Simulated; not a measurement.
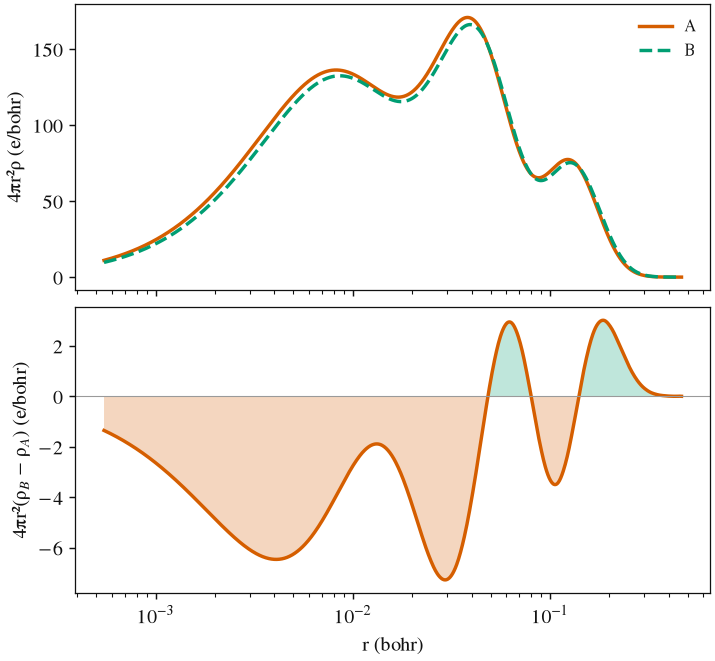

Two nuclei with the same 18 electrons, [Ar], were computed: Pu⁷⁶⁺; U⁷⁴⁺. Level of theory: scalar-relativistic Kohn-Sham, PBE, spin-unpolarised, spherical densities, finite nucleus. Computed with the in-house radial solver.

The plot shows both radial densities and the radial density of run B less that of run A; on the logarithmic r axis, areas aren't charges.

Question: Which run is A and which is B? Where does the charge move?

Answer: A is Pu⁷⁶⁺; B is U⁷⁴⁺. B holds 0.34 electrons more than A where the difference is positive (most at r = 0.19 bohr) and 0.34 electrons fewer where it is negative (most at r = 0.029 bohr), with no net change. The larger nuclear charge draws every shell in.

Of two timed runs behind this, the shorter needed 0.04 s of wall time and the longer 0.05 s, on one thread (processor not recorded).
